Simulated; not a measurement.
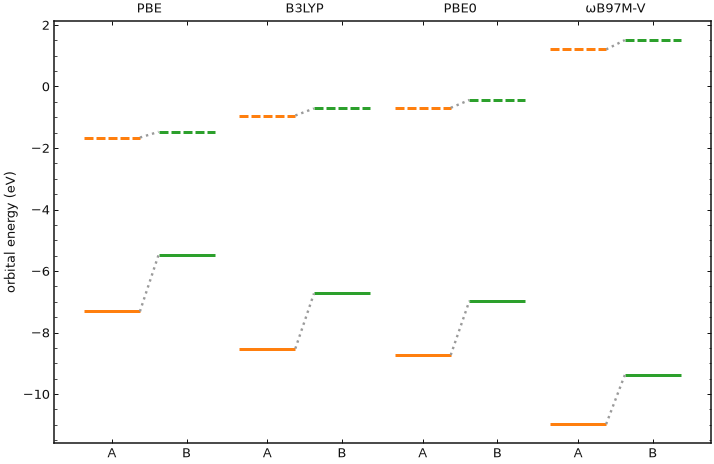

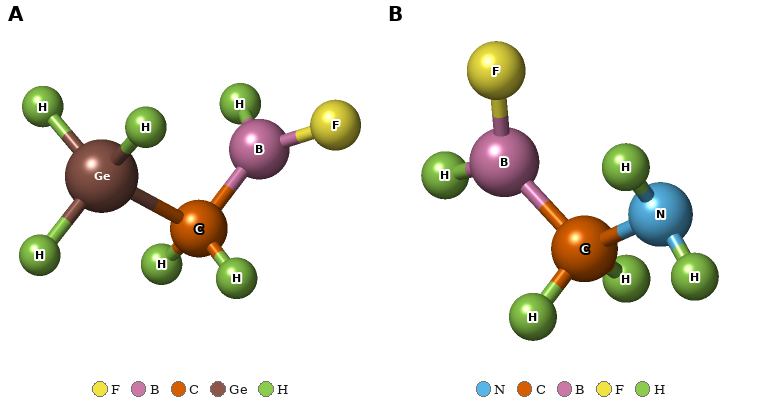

One change: A, CH₆BFGe (SMILES FB[CH2][GeH3]), becomes B, CH₅BFN (SMILES NCBF). GeH₃ on C is replaced by NH₂. HOMO (solid) and LUMO (dashed) computed in def2-TZVPP at PBE0-D4/def2-TZVP geometries, both minima by their frequencies, gas phase. Empty levels above zero depend strongly on the basis.

**What does the change do to HOMO and LUMO?**

PBE: the HOMO rises by 1.84 eV, the LUMO rises by 0.19 eV, and the separation goes from 5.65 to 4.00 eV. B3LYP: the HOMO rises by 1.79 eV, the LUMO rises by 0.23 eV, and the separation goes from 7.58 to 6.01 eV. PBE0: the HOMO rises by 1.76 eV, the LUMO rises by 0.25 eV, and the separation goes from 8.04 to 6.53 eV. ωB97M-V: the HOMO rises by 1.60 eV, the LUMO rises by 0.30 eV, and the separation goes from 12.18 to 10.89 eV.

**Do the functionals agree on the effect?**

They agree on the direction for both levels; the HOMO shift lies between 1.60 and 1.84 eV and the LUMO shift between 0.19 and 0.30 eV, while the separations themselves differ by up to 6.9 eV between functionals.

Note: one conformer of each flexible molecule.
